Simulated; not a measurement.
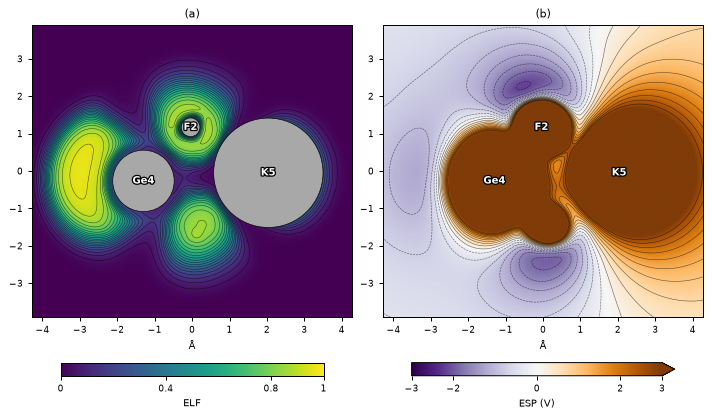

CH3F2GeK. (a) electron localisation function; (b) electrostatic potential on the plane of atoms Ge4, F2 and K5. Grey discs cover the atomic cores in the ELF map.

Geometry: B3LYP-D3(BJ)/def2-SVP.

Theory: isolated molecule in a Gaussian basis; Kohn-Sham density functional theory, functional PBE0.

```xyz
8

C     0.9585   -0.4996    0.5757
F     1.8551   -1.2261   -2.0185
F    -0.6360   -1.8072   -1.3799
Ge    0.3882   -0.1977   -1.3620
K     1.1097   -3.4604   -1.5171
H     1.2430   -1.5503    0.7814
H     0.1373   -0.2364    1.2646
H     1.8267    0.1354    0.8231
```

Interpret the plot.

Answer.
- Atoms in the plane: F, Ge and K.
- Ge–F (1.91 Å): the ELF peaks at about 0.85 in the valence shell of F, 0.5 Å from its nucleus, and is about 0.25 at the midpoint.
- K–F (2.41 Å): the ELF is about 0.05 at the midpoint: an ionic contact with no shared pair.
- Outside the dense part of the molecule the potential is most negative (−2.2 V) near F2.

Timing: the run behind this (8 atoms in its input) took 9.6 s of wall time on 2 threads of Arm Neoverse V2. The command was `dft run input.yaml --threads 2 --pin off --max-ram 4350MiB --events-out events.jsonl --progress --plain --runs-dir runs`. The host was shared, and the program was a development build.
